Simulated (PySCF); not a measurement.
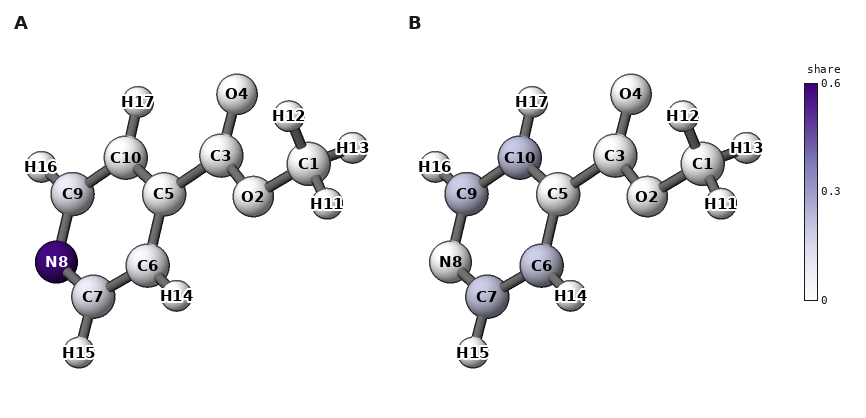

Each panel colours the atoms by their Löwdin share in one orbital (up to four of the largest shares; other atoms are shown as zero). The computed structure is the end point of a PBE0-D3(BJ)/def2-SVP optimisation. No frequency run is at hand to confirm it as a minimum. Method: PBE0/def2-SVPD (PySCF 2.14.0).

Question: The panels show the HOMO−1, HOMO, in some order. Which is which?

Answer: A: HOMO, −7.67 eV; N8 0.58, C7 0.11, C9 0.10, C6 0.05
B: HOMO−1, −7.93 eV; C10 0.21, C7 0.20, C9 0.20, C6 0.20

The TDDFT PBE0/def2-SVPD run behind this (17 atoms in its input) needed 9 min of wall time on one thread (processor not recorded).
